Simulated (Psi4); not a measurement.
# CH4BS (SMILES C[B]S) at UHF/6-31G(d) (Cartesian functions)

What is the energy change on altering one bond length of CH4BS at UHF/6-31G* (Cartesian functions)? 

The results are computed with Psi4 1.11.

7 further runs of the same task are left out: 5 that didn't finish, 2 set aside as unsound or not needed.

## 1. Starting point

The species is CH4BS (7 atoms), meant as a doublet with charge 0. As SMILES, `C[B]S`. The coordinates come from a PBE0-D4/def2-TZVP relaxation. This is one conformer, not always the lowest.

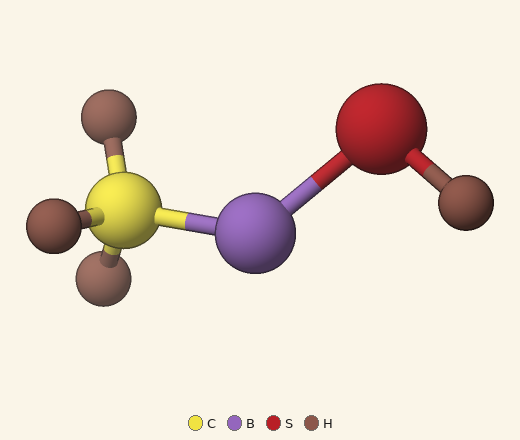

The structure, seen from a chosen angle (carbon yellow, boron purple, sulfur red, hydrogen brown).

## 2. The response to a field at UHF/6-31G(d) (Cartesian functions)

job.inp

```
memory 1.6 GB

molecule {
  0 2
  C     -0.877200     0.454500    -0.160300
  B      0.209500    -0.571500     0.240900
  S      1.952900    -0.430400     0.053400
  H     -1.579800    -0.007400    -0.862100
  H     -0.492900     1.374600    -0.613900
  H     -1.471500     0.726300     0.718400
  H      2.320300    -1.614000     0.577800
  units angstrom
}

set basis 6-31G*
set reference uhf
set scf_type direct

properties("hf", properties=['dipole_polarizabilities'])
```

Started as:

```sh
$ psi4 job.inp job.out -n 1
```

job.out:

```text
Psi4 1.11 release

   => Loading Basis Set <=

    Name: 6-31G*
    Role: ORBITAL
    Keyword: BASIS

         ---------------------------------------------------------
                                   SCF
                              UHF Reference
                        1 Threads,   1525 MiB Core
         ---------------------------------------------------------

  ==> Geometry <==

    Molecular point group: c1
    Full point group: C1

    Geometry (in Angstrom), charge = 0, multiplicity = 2:

       Center              X                  Y                   Z               Mass
    ------------   -----------------  -----------------  -----------------  -----------------
         C           -1.775055057732     0.693691748991    -0.198506084669    12.000000000000
         B           -0.688355057732    -0.332308251009     0.202693915331    11.009305360000
         S            1.055044942268    -0.191208251009     0.015193915331    31.972071174400
         H           -2.477655057732     0.231791748991    -0.900306084669     1.007825032230
         H           -1.390755057732     1.613791748991    -0.652106084669     1.007825032230
         H           -2.369355057732     0.965491748991     0.680193915331     1.007825032230
         H            1.422444942268    -1.374808251009     0.539593915331     1.007825032230

  Running in c1 symmetry.

  Rotational constants: A =      1.94656  B =      0.16218  C =      0.15391 [cm^-1]
  Rotational constants: A =  58356.47312  B =   4862.02682  C =   4613.96691 [MHz]
  Nuclear repulsion =   80.534979943833477

  Charge       = 0
  Multiplicity = 2
  Electrons    = 31
  Nalpha       = 16
  Nbeta        = 15

  ==> Algorithm <==

  SCF Algorithm Type is DIRECT.
  DIIS enabled.
  MOM disabled.
  Fractional occupation disabled.
  Guess Type is SAD.
  Energy threshold   = 1.00e-06
  Density threshold  = 1.00e-06
  Integral threshold = 1.00e-12

  ==> Primary Basis <==

  Basis Set: 6-31G*
    Blend: 6-31G*
    Number of shells: 28
    Number of basis functions: 57
    Number of Cartesian functions: 57
    Spherical Harmonics?: false
    Max angular momentum: 2

   => Loading Basis Set <=

    Name: (6-31G* AUX)
    Role: JKFIT
    Keyword: DF_BASIS_SCF

  Starting with a DF guess...

  ==> Integral Setup <==

  DFHelper Memory: AOs need 0.011 GiB; user supplied 1.118 GiB.
  SCF_SUBTYPE=INCORE selected. In-core MEM_DF algorithm will be used.
  Using in-core AOs.

  ==> MemDFJK: Density-Fitted J/K Matrices <==

    J tasked:                   Yes
    K tasked:                   Yes
    wK tasked:                   No
    Memory [MiB]:              1144
    Algorithm:                 Core
    Schwarz Cutoff:           1E-12
    Mask sparsity (%):       0.4925
    Fitting Condition:        1E-10

   => Auxiliary Basis Set <=

  Basis Set: (6-31G* AUX)
    Blend: CC-PVDZ-JKFIT
    Number of shells: 120
    Number of basis functions: 392
    Number of Cartesian functions: 392
    Spherical Harmonics?: false
    Max angular momentum: 3

  Minimum eigenvalue in the overlap matrix is 7.5259458577E-03.
  Reciprocal condition number of the overlap matrix is 1.1846501434E-03.
    Using symmetric orthogonalization.

  ==> Pre-Iterations <==

  SCF Guess: Superposition of Atomic Densities via on-the-fly atomic UHF (no occupation information).

   -------------------------
    Irrep   Nso     Nmo
   -------------------------
     A         57      57
   -------------------------
    Total      57      57
   -------------------------

  ==> Iterations <==

                           Total Energy        Delta E     RMS |[F,P]|

   @DF-UHF iter SAD:  -461.70389097775728   -4.61704e+02   0.00000e+00
   @DF-UHF iter   1:  -462.28411551465933   -5.80225e-01   5.62821e-03 DIIS/ADIIS
   @DF-UHF iter   2:  -462.35207770854242   -6.79622e-02   2.22386e-03 DIIS/ADIIS
   @DF-UHF iter   3:  -462.36191895647926   -9.84125e-03   5.72243e-04 DIIS/ADIIS
   @DF-UHF iter   4:  -462.36355595774307   -1.63700e-03   1.41703e-04 DIIS/ADIIS
   @DF-UHF iter   5:  -462.36365594271643   -9.99850e-05   5.50998e-05 DIIS
   @DF-UHF iter   6:  -462.36367636849127   -2.04258e-05   2.28874e-05 DIIS
   @DF-UHF iter   7:  -462.36368103037785   -4.66189e-06   9.84511e-06 DIIS
   @DF-UHF iter   8:  -462.36368195190994   -9.21532e-07   4.66365e-06 DIIS
   @DF-UHF iter   9:  -462.36368219620368   -2.44294e-07   1.80185e-06 DIIS
   @DF-UHF iter  10:  -462.36368222903161   -3.28279e-08   5.33548e-07 DIIS

  DF guess converged.

  ==> DirectJK: Integral-Direct J/K Matrices <==

    J tasked:                  Yes
    K tasked:                  Yes
    wK tasked:                  No
    Integrals threads:           1
    Screening Type:           CSAM
    Screening Cutoff:        1E-12
    Incremental Fock:           No

   @UHF iter  11:  -462.36377591677780   -4.62364e+02   7.53525e-06 DIIS
   @UHF iter  12:  -462.36377603899251   -1.22215e-07   1.83735e-06 DIIS
   @UHF iter  13:  -462.36377604843369   -9.44118e-09   6.01949e-07 DIIS
  Energy and wave function converged.

  ==> Post-Iterations <==

   @Spin Contamination Metric:   6.044721555E-03
   @S^2 Expected:                7.500000000E-01
   @S^2 Observed:                7.560447216E-01
   @S   Expected:                5.000000000E-01
   @S   Observed:                5.000000000E-01

    Orbital Energies [Eh]
    ---------------------

    Alpha Occupied:

       1A    -91.945956     2A    -11.210270     3A     -8.960819
       4A     -7.635810     5A     -6.643636     6A     -6.642665
       7A     -6.640379     8A     -1.002999     9A     -0.950616
      10A     -0.647049    11A     -0.583513    12A     -0.557947
      13A     -0.523174    14A     -0.491828    15A     -0.396599
      16A     -0.319924

    Alpha Virtual:

      17A      0.111546    18A      0.180763    19A      0.254755
      20A      0.260140    21A      0.310589    22A      0.327270
      23A      0.393167    24A      0.497207    25A      0.524290
      26A      0.537110    27A      0.552805    28A      0.616225
      29A      0.634689    30A      0.698939    31A      0.798712
      32A      0.830356    33A      0.919195    34A      0.957906
      35A      0.979991    36A      0.990170    37A      1.027312
      38A      1.073774    39A      1.142476    40A      1.146906
      41A      1.220977    42A      1.277039    43A      1.430513
      44A      1.499124    45A      1.520877    46A      1.593242
      47A      1.660082    48A      1.968930    49A      2.022307
      50A      2.270244    51A      2.285467    52A      2.612025
      53A      2.676729    54A      2.754638    55A      3.806787
      56A      4.349796    57A      4.689693

    Beta Occupied:

       1A    -91.946128     2A    -11.210452     3A     -8.961038
       4A     -7.616510     5A     -6.644197     6A     -6.641731
       7A     -6.641372     8A     -0.992907     9A     -0.947356
      10A     -0.620299    11A     -0.556693    12A     -0.556161
      13A     -0.507279    14A     -0.470977    15A     -0.399547

    Beta Virtual:

      16A      0.126096    17A      0.147815    18A      0.189444
      19A      0.261810    20A      0.271713    21A      0.314134
      22A      0.333991    23A      0.421198    24A      0.502811
      25A      0.532605    26A      0.536197    27A      0.571493
      28A      0.639410    29A      0.716369    30A      0.718167
      31A      0.801898    32A      0.842275    33A      0.927737
      34A      0.968864    35A      0.989339    36A      1.006825
      37A      1.024676    38A      1.092822    39A      1.148070
      40A      1.150458    41A      1.223576    42A      1.287828
      43A      1.447358    44A      1.512870    45A      1.558998
      46A      1.629245    47A      1.692961    48A      1.999089
      49A      2.037201    50A      2.276720    51A      2.303091
      52A      2.613643    53A      2.683866    54A      2.760716
      55A      3.835171    56A      4.351286    57A      4.690461

    Final Occupation by Irrep:
              A
    DOCC [    15 ]
    SOCC [     1 ]
    NA   [    16 ]
    NB   [    15 ]

  @UHF Final Energy:  -462.36377604843369

   => Energetics <=

    Nuclear Repulsion Energy =             80.5349799438334770
    One-Electron Energy =                -795.9316074629919058
    Two-Electron Energy =                 253.0328514707247223
    Total Energy =                       -462.3637760484336923

  UHF NO Occupations:
  HONO-2 :   14  A 1.9988957
  HONO-1 :   15  A 1.9987884
  HONO-0 :   16  A 1.0000000
  LUNO+0 :   17  A 0.0012116
  LUNO+1 :   18  A 0.0011043
  LUNO+2 :   19  A 0.0003180
  LUNO+3 :   20  A 0.0002236

Computation Completed

Properties will be evaluated at   0.000000,   0.000000,   0.000000 [a0]

Properties computed using the HF density matrix

 Multipole Moments:

 ------------------------------------------------------------------------------------
     Multipole            Electronic (a.u.)      Nuclear  (a.u.)        Total (a.u.)
 ------------------------------------------------------------------------------------

 L = 1.  Multiply by 2.5417464519 to convert [e a0] to [Debye]
 Dipole X            :          3.5850350           -3.8299208           -0.2448857
 Dipole Y            :         -1.8029535            1.6583182           -0.1446352
 Dipole Z            :          0.5888880           -0.5047244            0.0841636
 Magnitude           :                                                    0.2966005

 ------------------------------------------------------------------------------------

         ---------------------------------------------------------
                       CPSCF Linear Response Solver
         ---------------------------------------------------------

   ==> Requested Responses <==

    Dipole polarizabilities

   ==> Coupled-Perturbed UHF Solver <==

    Maxiter             =         100
    Convergence         =   1.000E-06
    Number of equations =           6
   -----------------------------------------------------
     Iter   Residual RMS      Max RMS  Remain  Time [s]
   -----------------------------------------------------
    Guess      2.010e+00    2.072e+00       3         1
        1      6.202e-01    7.520e-01       3         1
        2      1.568e-01    2.042e-01       3         1
        3      6.095e-02    6.613e-02       3         2
        4      3.490e-02    5.555e-02       3         2
        5      1.593e-02    2.069e-02       3         3
        6      6.314e-03    8.140e-03       3         3
        7      2.792e-03    3.713e-03       3         3
        8      1.048e-03    1.357e-03       3         4
        9      4.886e-04    6.752e-04       3         4
       10      2.117e-04    2.762e-04       3         4
       11      9.334e-05    1.131e-04       3         5
       12      3.221e-05    4.151e-05       3         5
       13      1.161e-05    1.435e-05       3         5
       14      4.507e-06    5.310e-06       3         6
       15      1.936e-06    2.340e-06       3         6
       16      6.164e-07    7.382e-07       0         6
   -----------------------------------------------------

    Solver has converged.

   ==> Response Properties <==

    => Dipole polarizabilities <=

              X          Y          Z
    ----- ---------- ---------- ----------
      X     50.03640   -4.26764    0.38429
      Y     -4.26763   32.61140   -2.25213
      Z      0.38429   -2.25213   28.14500

	total time  =          7 seconds =       0.12 minutes

    Psi4 run time: 0:00:07.49
```

Wall time 8.7 s (1 thread of Intel Xeon 6975P-C (Granite Rapids), shared host); peak memory 0.2 GiB.

(Part 1 of 2 ends here.)
